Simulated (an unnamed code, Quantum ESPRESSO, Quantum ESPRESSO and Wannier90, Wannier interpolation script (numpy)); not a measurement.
## Berry curvature and Hall response of free-standing square Pt monolayer, spacing 3.069 A

How large a transverse current does the Berry curvature of free-standing square Pt monolayer, spacing 3.069 A drive, and how does it follow the filling?

Method: PBE, plane waves, spinors with spin–orbit coupling; Wannier interpolation, in Quantum ESPRESSO and Wannier90.

### Step 1. Starting point

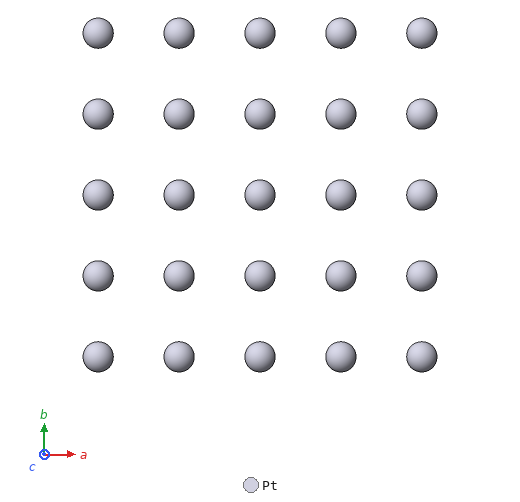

Start, viewed from above; platinum light grey. 4×4×1 cells are drawn. Some periodic images of atoms are drawn too.

The cell holds 1 atom: 1 Pt. Cell: a = 3.069 Å, b = 3.069 Å, c = 14.000 Å, α = 90.0°, β = 90.0°, γ = 90.0°. model lattice. Vacuum lies along c.

 

### Step 2. Self-consistent run

Without spin–orbit coupling the anomalous Hall conductivity of a collinear magnet vanishes, so the run uses two-component states. It also sets the energy scale for the windows of the Wannier step. With the coupling on, the direction of the moments lowers the symmetry and decides which components may be finite.

Starting order: parallel moments, majority spin along (0.00, 0.00, 1.00).

File scf.in:

```
&control
  calculation = 'scf', prefix = 'w', outdir = './tmp', pseudo_dir = './pseudo'
/
&system
  ibrav = 0, nat = 1, ntyp = 1
  ecutwfc = 85
  occupations = 'smearing', smearing = 'fd', degauss = 0.003675
  nbnd = 29
  noncolin = .true., lspinorb = .true.
  starting_magnetization(1) = 0.050, angle1(1) = 0.0000, angle2(1) = 0.0000
/
&electrons
  conv_thr = 1e-09, mixing_beta = 0.4, mixing_mode = 'plain', electron_maxstep = 100
/
CELL_PARAMETERS angstrom
 3.06900000 0.00000000 0.00000000
 0.00000000 3.06900000 0.00000000
 0.00000000 0.00000000 14.00000000
ATOMIC_SPECIES
 Pt 1.0 Pt.upf
ATOMIC_POSITIONS crystal
 Pt 0.00000000 0.00000000 0.50000000
K_POINTS automatic
 5 5 1 0 0 0
```

On the command line:

```bash
OMP_NUM_THREADS=1 mpirun -n 2 pw.x -nk 2 -in scf.in > scf.out
```

Output:

```text
[excerpt: banner, timings and solver notes left out]
Program PWSCF v.7.5 starts
     bravais-lattice index     =            0
     lattice parameter (alat)  =       5.7996  a.u.
     unit-cell volume          =     889.8533 (a.u.)^3
     number of atoms/cell      =            1
     number of atomic types    =            1
     number of electrons       =        18.00
     number of Kohn-Sham states=           29
     kinetic-energy cutoff     =      85.0000  Ry
     charge density cutoff     =     340.0000  Ry
     scf convergence threshold =      1.0E-09
     mixing beta               =       0.4000
     number of iterations used =            8  plain     mixing
     Exchange-correlation= PBE
                           (   1   4   3   4   0   0   0)
     Noncollinear calculation with spin-orbit
     celldm(1)=   5.799569  celldm(2)=   0.000000  celldm(3)=   0.000000
     celldm(4)=   0.000000  celldm(5)=   0.000000  celldm(6)=   0.000000
     crystal axes: (cart. coord. in units of alat)
               a(1) = (   1.000000   0.000000   0.000000 )
               a(2) = (   0.000000   1.000000   0.000000 )
               a(3) = (   0.000000   0.000000   4.561746 )
     reciprocal axes: (cart. coord. in units 2 pi/alat)
               b(1) = (  1.000000  0.000000  0.000000 )
[... cut ...]
     estimated scf accuracy    <       0.00000020 Ry
     total magnetization       =     0.00    -0.00     0.24 Bohr mag/cell
     absolute magnetization    =     0.30 Bohr mag/cell
     iteration #100     ecut=    85.00 Ry     beta= 0.40
     total energy              =    -261.43083572 Ry
     estimated scf accuracy    <       0.00000015 Ry
     total magnetization       =     0.00    -0.00     0.24 Bohr mag/cell
     absolute magnetization    =     0.30 Bohr mag/cell
     End of self-consistent calculation
     convergence NOT achieved after 100 iterations: stopping
     XML data file, charge density
     Called by init_run:
     Called by electrons:
     Called by c_bands:
     Called by *egterg:
     Called by h_psi:
                                        0.00s GPU  (    1227 calls)
     General routines
     Parallel routines
=------------------------------------------------------------------------------=
   JOB DONE.
=------------------------------------------------------------------------------=
=------------------------------------------------------------------------------=
   JOB DONE.
=------------------------------------------------------------------------------=
```

The job ended after 7 min (2 MPI ranks of Arm Neoverse V1, shared host).

No converged result was reached; the numbers in the log don't describe the system.

### Step 3. Summary of results

* Hall conductivities: none obtained

In words: The self-consistent run didn't converge, so no Wannier model was built.

[Logs and program files are shortened in this print: banners, set-up blocks, solver, clock and traceback lines can be left out without a mark of their own.]

[Logs are printed without paths, hosts, clocks, repeated set-up lines and the standing remarks that a program may print on its own settings, such as how far it seeks lower states.]

[Hosts, paths, dates, database ids (printed as entryN), source tags and the programs' standing remarks are cut or masked in the printed files.]

[Where a cell is said to come from a database of computed structures, the database is the Materials Project.]

[Lattice constants of own cells that a recipe calls measured were typed without a cited source.]
